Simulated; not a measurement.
**Run report: PtF, geometry relaxation (part 1 of 2)**

PtF (4 atoms in the cell), computed with DFT PBE, scalar-relativistic, plane waves, PAW, no spin polarisation.

The structure was made by a generator, so it may or may not be a known phase. Figures and captions count atoms from 1; the log counts them from 0 in places.

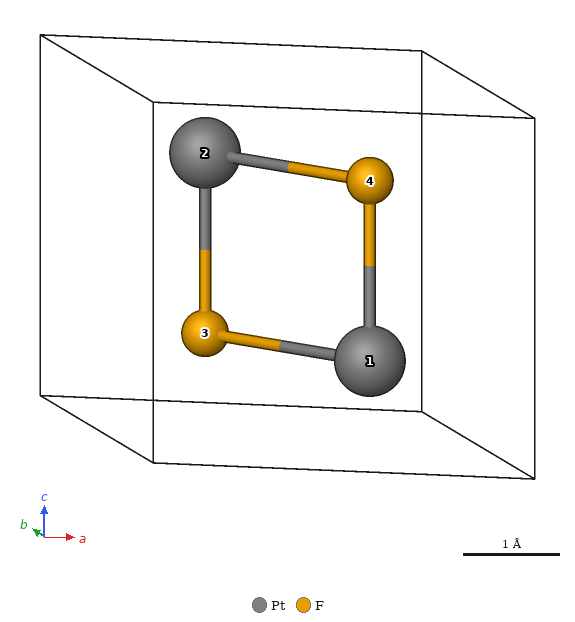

Figure 1. The input geometry (ball-and-stick view of the cell of the calculation, seen slightly off an axis; atoms are numbered from 1 in the order of the input). An atom can appear more than once, as a periodic image. Near neighbours in the periodic cell (some may lie outside the picture): Pt has 5 F at 1.93 to 2.38 Å; F has 5 Pt at 1.93 to 2.38 Å.

### Results in brief

```csv
quantity,value
outcome,converged
space group (tolerance 0.01 Å),P6₃/mmc (194)
electrons treated,50
free energy,−26655.4569 eV
Fermi energy,3.193 eV
gap on the k-point mesh,none (metallic)
pressure,0.09 GPa
final volume,114.67 Å³
largest force (length of the vector) at the end,under 0.001 eV/Å
final cell,"a = 5.839 Å, b = 5.839 Å, c = 3.883 Å, α = 90.00°, β = 90.00°, γ = 120.00°"
hardware,"1 thread of INTEL XEON PLATINUM @ 2.10GHz (Emerald Rapids), 24 GiB of memory available, shared host"
wall time,42 s
peak memory,0.42 GiB
```

Spin–orbit coupling is left out, which matters for Pt.

### The input
```yaml
crystal:
  lattice:
    - [4.11702564, 0.0, 0.0]
    - [-2.05851282, 3.56544879, 0.0]
    - [0.0, 0.0, 3.85125585]
  atoms:
    - { symbol: Pt, position: [0.66666667, 0.33333333, 0.25] }
    - { symbol: Pt, position: [0.33333333, 0.66666667, 0.75] }
    - { symbol: F, position: [0.33333333, 0.66666667, 0.25] }
    - { symbol: F, position: [0.66666667, 0.33333333, 0.75] }
basis:
  ecutwfc: 420
kpoints:
  mp_grid: { grid: [6, 6, 4] }
hamiltonian:
  xc: pbe
scf:
  occupations: { method: gaussian, width: 0.1 }
  lower_state_search: "off"
output:
  forces: true
  stress: true
  eigenvalues: true
relax:
  adjacent_minimum: "off"
  f_tol: 0.04
  max_steps: 70
  cell: { stress_tol: 0.4 }
```

Run as:
```bash
dft run input.yaml --threads 1 --pin off --max-ram 2560MiB --backend cpu --events-out ev --progress --plain --runs-dir out
```

### Output
```
Engine: dft, x86_64-unknown-linux-gnu
Pseudopotentials: kind: paw
Pseudopotential: Pt, paw, valence charge 18, recommended cutoff 420 eV (normal), Pt.paw
Pseudopotential: F, paw, valence charge 7, recommended cutoff 420 eV (normal), F.paw
Functional definition: PBE
  parameter kappa = 0.804
  parameter beta = 0.06672455060314922
  exchange = pbe_x(kappa = kappa, mu = beta*pi^2/3)
  correlation = pbe_c(beta = beta)
Crystal: 4 atoms, lattice volume = 56.533 Å³
Basis set: ecut = 420 eV, 1117 PW (Γ), exchange–correlation on 60×60×54 points (8 copies of the dense FFT grid, shifted against one another)
Bands: 30, of which v1, the nominal top of the filled ones, is band 25 counted from 1 (24 counted from 0)
Symmetry: 24 space group operations
Space group: P63/mmc (ITA 194), of the structure as read, at distance tolerance 3.8e-5 Å
k-points: 21 of 144
Non-local potential: Pt, projectors of the file, l = 0: 3, l = 1: 2, l = 2: 2, l = 3: 1
Non-local potential: F, projectors of the file, l = 0: 2, l = 1: 2, l = 2: 1
PAW form: soft (Blöchl's): semilocal exchange-correlation on the pseudo side does not see the compensation charge
PAW one-centre angular grid: Pt, 590 points (default); XC on 64 Gauss nodes
PAW one-centre angular grid: F, 110 points (default); XC on 64 Gauss nodes
Initial density: superposition of atomic densities (neutral atoms: chi_scale 0, normalization atom), corrected by the library's trained network
Initial wavefunctions: pseudopotential atomic-orbital guess
Functional: x = pbe(κ = 0.804, μ = 0.2195149727645171), c = pbe(β = 0.06672455060314922)
SCF iter   1: F=—  HF=-26653.001580 eV  |F-HF|=—  |Δ(HF+E_count)|=         —  Δρ=1.93e-2  dr2=6.16e-2  ethr=1.77e-3  ⟨swp⟩=5.8  Hψ=2527  notcnv=0
preconditioner: auto → LDOS  [metal: Δε(μ)=0.107 eV  Ē_g=11.425 eV  σ=0.100 eV  W_gap=0.46  n_scr=20 (ndim 8)  ℏωp=28.8 eV  f_vac=0.106  D(μ)=1.91/eV (n_scr^D=20)  β→1.0]
SCF iter   2: F=—  HF=-26652.994567 eV  |F-HF|=—  |Δ(HF+E_count)|=   7.01e-3  Δρ=5.84e-3  dr2=1.53e-2  ethr=1.23e-4  ⟨swp⟩=2.0  Hψ=1218  notcnv=0  defer=9
SCF iter   3: F=—  HF=-26652.990788 eV  |F-HF|=—  |Δ(HF+E_count)|=   3.78e-3  Δρ=1.76e-3  dr2=1.24e-3  ethr=3.07e-5  ⟨swp⟩=2.0  Hψ=1121  notcnv=0  defer=9
SCF iter   4: F=—  HF=-26652.990470 eV  |F-HF|=—  |Δ(HF+E_count)|=   3.18e-4  Δρ=2.84e-4  dr2=2.63e-5  ethr=2.49e-6  ⟨swp⟩=2.9  Hψ=1128  notcnv=0  defer=9
SCF iter   5: F=—  HF=-26652.990403 eV  |F-HF|=—  |Δ(HF+E_count)|=   6.64e-5  Δρ=3.93e-5  dr2=5.63e-7  ethr=5.25e-8  ⟨swp⟩=2.3  Hψ=1037  notcnv=0  defer=9
SCF iter   6: F=-26652.990404 eV  HF=-26652.990404 eV  |F-HF|=1.65e-8  |Δ(HF+E_count)|=   6.16e-7  Δρ=1.02e-5  dr2=6.92e-8  ethr=2.00e-10  ⟨swp⟩=6.8  Hψ=2706  notcnv=0
SCF 1 converged in 6 iterations: F = -26652.990404 eV  dr2 = 6.92e-8
  greatest PAW one-centre occupation: 1.000 electrons in one spin orbital (limit 2), on the Pt atom at site 1 (counted from 0), in its partial waves of l = 0
relax step   1: F+E_penalty+E_count = -26652.99040402 eV  Δ(F+E_penalty+E_count) = +0.000e0 eV  max|allowed force component| = 1.480e-16 eV/Å  Δτ_max = 0.0000 Å  P = +41.551 GPa  Ω = 56.533 Å³  (6 SCF iters, dr2 threshold 1.00e-7 eV, accepted)
Crystal: 4 atoms, lattice volume = 64.802 Å³
Basis set: ecut = 420 eV, 1279 PW (Γ), exchange–correlation on 60×60×54 points (8 copies of the dense FFT grid, shifted against one another)
Initial density: handed on by an earlier stage of this run
Initial wavefunctions: those handed on with the density
iter 1 solved again at ethr=4.83e-4 eV; its pass at ethr=3.10e-3 eV (dr2=2.41e-1 eV) is discarded
SCF iter   1: F=—  HF=-26654.388474 eV  |F-HF|=—  |Δ(HF+E_count)|=         —  Δρ=1.83e-2  dr2=2.41e-1  ethr=4.83e-4  ⟨swp⟩=1.0  Hψ=3350  notcnv=0
preconditioner: auto → LDOS  [metal: Δε(μ)=0.041 eV  Ē_g=10.442 eV  σ=0.100 eV  W_gap=0.23  n_scr=20 (ndim 8)  ℏωp=26.9 eV  f_vac=0.139  D(μ)=5.27/eV (n_scr^D=70)  β→1.0]
SCF iter   2: F=—  HF=-26654.333927 eV  |F-HF|=—  |Δ(HF+E_count)|=   5.45e-2  Δρ=1.14e-2  dr2=4.14e-2  ethr=4.81e-4  ⟨swp⟩=2.2  Hψ=962  notcnv=0
SCF iter   3: F=—  HF=-26654.323633 eV  |F-HF|=—  |Δ(HF+E_count)|=   1.03e-2  Δρ=3.19e-3  dr2=3.28e-3  ethr=8.29e-5  ⟨swp⟩=2.1  Hψ=1233  notcnv=0  defer=6
SCF iter   4: F=—  HF=-26654.322746 eV  |F-HF|=—  |Δ(HF+E_count)|=   8.86e-4  Δρ=7.80e-4  dr2=2.37e-4  ethr=6.57e-6  ⟨swp⟩=2.0  Hψ=791  notcnv=0  defer=6
SCF iter   5: F=—  HF=-26654.322666 eV  |F-HF|=—  |Δ(HF+E_count)|=   8.02e-5  Δρ=1.65e-4  dr2=1.09e-5  ethr=4.73e-7  ⟨swp⟩=2.7  Hψ=1159  notcnv=0  defer=6
SCF iter   6: F=—  HF=-26654.322665 eV  |F-HF|=—  |Δ(HF+E_count)|=   1.69e-6  Δρ=3.32e-5  dr2=4.23e-7  ethr=2.19e-8  ⟨swp⟩=2.5  Hψ=1064  notcnv=0  defer=6
SCF iter   7: F=-26654.322665 eV  HF=-26654.322665 eV  |F-HF|=2.18e-8  |Δ(HF+E_count)|=   1.30e-7  Δρ=5.68e-6  dr2=1.26e-8  ethr=8.00e-10  ⟨swp⟩=5.3  Hψ=2479  notcnv=0
SCF 2 converged in 7 iterations: F = -26654.322665 eV  dr2 = 1.26e-8
relax step   2: F+E_penalty+E_count = -26654.32266466 eV  Δ(F+E_penalty+E_count) = -1.332e0 eV  max|allowed force component| = 9.960e-17 eV/Å  Δτ_max = 0.0000 Å  P = +15.012 GPa  Ω = 64.802 Å³  energy of the carried Pulay correction = -2.202e-2 eV  (7 SCF iters, dr2 threshold 4.00e-7 eV, accepted)
[... from here on the SCF iterations and repeated set-up lines of each step are left out, up to the last step ...]
SCF 3 converged in 7 iterations: F = -26654.626249 eV  dr2 = 3.45e-8
relax step   3: F+E_penalty+E_count = -26654.62624886 eV  Δ(F+E_penalty+E_count) = -3.036e-1 eV  max|allowed force component| = 7.416e-17 eV/Å  Δτ_max = 0.0000 Å  P = +3.193 GPa  Ω = 70.907 Å³  energy of the carried Pulay correction = -3.658e-2 eV  (7 SCF iters, dr2 threshold 4.00e-7 eV, accepted)
SCF 4 converged in 6 iterations: F = -26654.640610 eV  dr2 = 1.35e-8
relax step   4: F+E_penalty+E_count = -26654.64060975 eV  Δ(F+E_penalty+E_count) = -1.436e-2 eV  max|allowed force component| = 1.485e-16 eV/Å  Δτ_max = 0.0000 Å  P = +0.244 GPa  Ω = 72.741 Å³  energy of the carried Pulay correction = -4.069e-2 eV  (6 SCF iters, dr2 threshold 4.00e-7 eV, accepted)
SCF 5 converged in 4 iterations: F = -26654.640592 eV  dr2 = 1.70e-8
relax step   5: F+E_penalty+E_count = -26654.64059234 eV  Δ(F+E_penalty+E_count) = +1.741e-5 eV  max|allowed force component| = 1.605e-17 eV/Å  Δτ_max = 0.0000 Å  P = +0.027 GPa  Ω = 72.853 Å³  energy of the carried Pulay correction = -4.091e-2 eV  (4 SCF iters, dr2 threshold 4.00e-7 eV, accepted)
SCF 6 converged in 7 iterations: F = -26654.844427 eV  dr2 = 1.72e-9
relax step   6: F+E_penalty+E_count = -26654.84442685 eV  Δ(F+E_penalty+E_count) = -2.038e-1 eV  max|allowed force component| = 9.252e-18 eV/Å  Δτ_max = 0.0000 Å  P = +4.117 GPa  Ω = 72.853 Å³  stress off target by 4.44e0 GPa  SCF on the basis re-selected at this cell (its energy is not comparable with the rows above)  (7 SCF iters)
SCF 7 converged in 6 iterations: F = -26654.927992 eV  dr2 = 1.39e-7
relax step   7: F+E_penalty+E_count = -26654.92799202 eV  Δ(F+E_penalty+E_count) = -8.357e-2 eV  max|allowed force component| = 5.551e-17 eV/Å  Δτ_max = 0.0000 Å  P = +1.812 GPa  Ω = 77.146 Å³  energy of the carried Pulay correction = -1.397e-2 eV  (6 SCF iters, dr2 threshold 4.00e-7 eV, accepted)
SCF 8 converged in 7 iterations: F = -26654.991670 eV  dr2 = 3.32e-8
relax step   8: F+E_penalty+E_count = -26654.99166973 eV  Δ(F+E_penalty+E_count) = -6.368e-2 eV  max|allowed force component| = 7.055e-17 eV/Å  Δτ_max = 0.0000 Å  P = +0.449 GPa  Ω = 82.506 Å³  energy of the carried Pulay correction = -4.152e-2 eV  (7 SCF iters, dr2 threshold 4.00e-7 eV, accepted)
SCF 9 converged in 7 iterations: F = -26654.985329 eV  dr2 = 1.71e-7
relax step   9: F+E_penalty+E_count = -26654.98532890 eV  Δ(F+E_penalty+E_count) = +6.341e-3 eV  max|allowed force component| = 3.701e-17 eV/Å  Δτ_max = 0.0000 Å  P = -0.040 GPa  Ω = 87.106 Å³  energy of the carried Pulay correction = -6.615e-2 eV  (7 SCF iters, dr2 threshold 4.00e-7 eV, accepted)
SCF 10 converged in 7 iterations: F = -26655.005572 eV  dr2 = 4.49e-8
relax step  10: F+E_penalty+E_count = -26655.00557239 eV  Δ(F+E_penalty+E_count) = -2.024e-2 eV  max|allowed force component| = 4.742e-17 eV/Å  Δτ_max = 0.0000 Å  P = +0.034 GPa  Ω = 85.176 Å³  energy of the carried Pulay correction = -5.601e-2 eV  (7 SCF iters, dr2 threshold 4.00e-7 eV, accepted)
SCF 11 converged in 6 iterations: F = -26655.003980 eV  dr2 = 8.23e-8
relax step  11: F+E_penalty+E_count = -26655.00398028 eV  Δ(F+E_penalty+E_count) = +1.592e-3 eV  max|allowed force component| = 6.476e-17 eV/Å  Δτ_max = 0.0000 Å  P = +0.009 GPa  Ω = 85.649 Å³  energy of the carried Pulay correction = -5.853e-2 eV  (6 SCF iters, dr2 threshold 4.00e-7 eV, accepted)
SCF 12 converged in 8 iterations: F = -26655.160276 eV  dr2 = 2.78e-10
relax step  12: F+E_penalty+E_count = -26655.16027599 eV  Δ(F+E_penalty+E_count) = -1.563e-1 eV  max|allowed force component| = 6.476e-17 eV/Å  Δτ_max = 0.0000 Å  P = +2.111 GPa  Ω = 85.649 Å³  stress off target by 3.08e0 GPa  SCF on the basis re-selected at this cell (its energy is not comparable with the rows above)  (8 SCF iters)
SCF 13 converged in 7 iterations: F = -26655.258261 eV  dr2 = 2.36e-7
relax step  13: F+E_penalty+E_count = -26655.25826129 eV  Δ(F+E_penalty+E_count) = -9.799e-2 eV  max|allowed force component| = 1.850e-17 eV/Å  Δτ_max = 0.0000 Å  P = +1.191 GPa  Ω = 91.916 Å³  energy of the carried Pulay correction = -1.849e-2 eV  (7 SCF iters, dr2 threshold 4.00e-7 eV, accepted)
SCF 14 converged in 7 iterations: F = -26655.285080 eV  dr2 = 2.35e-8
relax step  14: F+E_penalty+E_count = -26655.28508004 eV  Δ(F+E_penalty+E_count) = -2.682e-2 eV  max|allowed force component| = 2.776e-17 eV/Å  Δτ_max = 0.0000 Å  P = +1.295 GPa  Ω = 97.490 Å³  energy of the carried Pulay correction = -4.393e-2 eV  (7 SCF iters, dr2 threshold 4.00e-7 eV, accepted)
SCF 15 converged in 8 iterations: F = -26655.252289 eV  dr2 = 4.69e-9
relax step  15: F+E_penalty+E_count = -26655.25228940 eV  Δ(F+E_penalty+E_count) = +3.279e-2 eV  max|allowed force component| = 1.041e-17 eV/Å  Δτ_max = 0.0000 Å  P = -2.043 GPa  Ω = 102.198 Å³  energy of the carried Pulay correction = -6.386e-2 eV  (8 SCF iters, dr2 threshold 4.00e-7 eV, rejected (line search))
SCF 16 converged in 9 iterations: F = -26655.284621 eV  dr2 = 2.44e-11
relax step  16: F+E_penalty+E_count = -26655.28462144 eV  Δ(F+E_penalty+E_count) = +4.586e-4 eV  max|allowed force component| = 1.243e-17 eV/Å  Δτ_max = 0.0000 Å  P = -0.087 GPa  Ω = 99.288 Å³  energy of the carried Pulay correction = -5.172e-2 eV  (9 SCF iters, accepted)
SCF 17 converged in 8 iterations: F = -26655.385149 eV  dr2 = 5.03e-10
relax step  17: F+E_penalty+E_count = -26655.38514939 eV  Δ(F+E_penalty+E_count) = -1.005e-1 eV  max|allowed force component| = 1.561e-17 eV/Å  Δτ_max = 0.0000 Å  P = +1.014 GPa  Ω = 99.288 Å³  stress off target by 1.48e0 GPa  SCF on the basis re-selected at this cell (its energy is not comparable with the rows above)  (8 SCF iters)
SCF 18 converged in 7 iterations: F = -26655.406122 eV  dr2 = 5.58e-8
relax step  18: F+E_penalty+E_count = -26655.40612183 eV  Δ(F+E_penalty+E_count) = -2.097e-2 eV  max|allowed force component| = 1.272e-17 eV/Å  Δτ_max = 0.0000 Å  P = +0.815 GPa  Ω = 102.728 Å³  energy of the carried Pulay correction = -7.430e-3 eV  (7 SCF iters, dr2 threshold 4.00e-7 eV, accepted)
SCF 19 converged in 7 iterations: F = -26655.410822 eV  dr2 = 6.51e-8
relax step  19: F+E_penalty+E_count = -26655.41082171 eV  Δ(F+E_penalty+E_count) = -4.700e-3 eV  max|allowed force component| = 2.544e-17 eV/Å  Δτ_max = 0.0000 Å  P = +0.244 GPa  Ω = 108.246 Å³  energy of the carried Pulay correction = -2.416e-2 eV  (7 SCF iters, dr2 threshold 4.00e-7 eV, accepted)
SCF 20 converged in 7 iterations: F = -26655.442981 eV  dr2 = 1.53e-9
relax step  20: F+E_penalty+E_count = -26655.44298134 eV  Δ(F+E_penalty+E_count) = -3.216e-2 eV  max|allowed force component| = 2.486e-17 eV/Å  Δτ_max = 0.0000 Å  P = +0.428 GPa  Ω = 108.246 Å³  stress off target by 5.65e-1 GPa  SCF on the basis re-selected at this cell (its energy is not comparable with the rows above)  (7 SCF iters)
SCF 21 converged in 7 iterations: F = -26655.444520 eV  dr2 = 2.60e-8
relax step  21: F+E_penalty+E_count = -26655.44451980 eV  Δ(F+E_penalty+E_count) = -1.538e-3 eV  max|allowed force component| = 1.850e-17 eV/Å  Δτ_max = 0.0000 Å  P = +0.158 GPa  Ω = 112.582 Å³  energy of the carried Pulay correction = -8.634e-3 eV  (7 SCF iters, dr2 threshold 4.00e-7 eV, accepted)
SCF 22 converged in 8 iterations: F = -26655.440477 eV  dr2 = 2.61e-11
relax step  22: F+E_penalty+E_count = -26655.44047747 eV  Δ(F+E_penalty+E_count) = +4.042e-3 eV  max|allowed force component| = 1.388e-17 eV/Å  Δτ_max = 0.0000 Å  P = +0.012 GPa  Ω = 114.668 Å³  energy of the carried Pulay correction = -1.385e-2 eV  (8 SCF iters, accepted)
iter 1 solved again at ethr=2.54e-7 eV; its pass at ethr=3.10e-3 eV (dr2=1.27e-4 eV) is discarded
SCF iter   1: F=—  HF=-26655.455914 eV  |F-HF|=—  |Δ(HF+E_count)|=         —  Δρ=5.58e-4  dr2=5.76e-5  ethr=2.54e-7  ⟨swp⟩=2.8  Hψ=3848  notcnv=0
preconditioner: auto → LDOS  [metal: Δε(μ)=0.048 eV  Ē_g=7.038 eV  σ=0.100 eV  W_gap=0.26  n_scr=26 (ndim 8)  ℏωp=19.0 eV  f_vac=0.334  D(μ)=7.95/eV (n_scr^D=82)  β→1.0]
SCF iter   2: F=—  HF=-26655.456862 eV  |F-HF|=—  |Δ(HF+E_count)|=   9.48e-4  Δρ=2.12e-4  dr2=2.25e-5  ethr=1.15e-7  ⟨swp⟩=2.0  Hψ=978  notcnv=0
SCF iter   3: F=—  HF=-26655.456856 eV  |F-HF|=—  |Δ(HF+E_count)|=   5.91e-6  Δρ=4.07e-5  dr2=1.55e-6  ethr=4.51e-8  ⟨swp⟩=2.2  Hψ=884  notcnv=0
SCF iter   4: F=—  HF=-26655.456858 eV  |F-HF|=—  |Δ(HF+E_count)|=   1.54e-6  Δρ=2.88e-5  dr2=8.19e-7  ethr=3.11e-9  ⟨swp⟩=2.3  Hψ=950  notcnv=0
SCF iter   5: F=—  HF=-26655.456858 eV  |F-HF|=—  |Δ(HF+E_count)|=   5.55e-9  Δρ=1.98e-5  dr2=3.80e-7  ethr=1.64e-9  ⟨swp⟩=1.0  Hψ=630  notcnv=0
SCF iter   6: F=—  HF=-26655.456858 eV  |F-HF|=—  |Δ(HF+E_count)|=   6.29e-8  Δρ=3.47e-6  dr2=1.56e-8  ethr=7.59e-10  ⟨swp⟩=2.1  Hψ=833  notcnv=0
SCF iter   7: F=-26655.456858 eV  HF=-26655.456858 eV  |F-HF|=1.46e-10  |Δ(HF+E_count)|=   1.26e-9  Δρ=5.00e-7  dr2=2.02e-10  ethr=5.12e-12  ⟨swp⟩=2.6  Hψ=2259  notcnv=0
SCF 23 converged in 7 iterations: F = -26655.456858 eV  dr2 = 2.02e-10
relax step  23: F+E_penalty+E_count = -26655.45685788 eV  Δ(F+E_penalty+E_count) = -1.638e-2 eV  max|allowed force component| = 2.255e-17 eV/Å  Δτ_max = 0.0000 Å  P = +0.089 GPa  Ω = 114.668 Å³  stress off target by 1.48e-1 GPa  SCF on the basis re-selected at this cell (its energy is not comparable with the rows above)  (7 SCF iters)
```

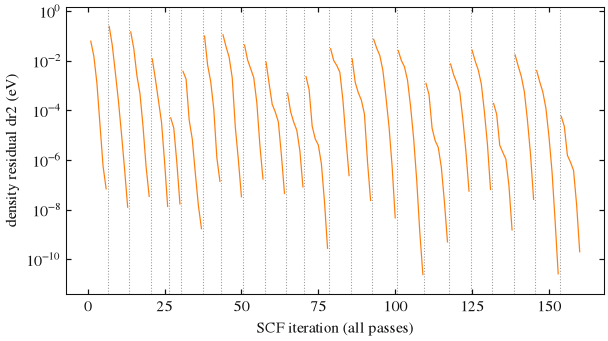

Figure 2. Convergence of the self-consistent field: density residual dr2 against the SCF iteration. The dotted lines part the SCF passes of the relaxation: geometry steps, rejected trials and re-solves on a re-selected basis. The 23 passes take 4 to 9 iterations each, 160 in all.
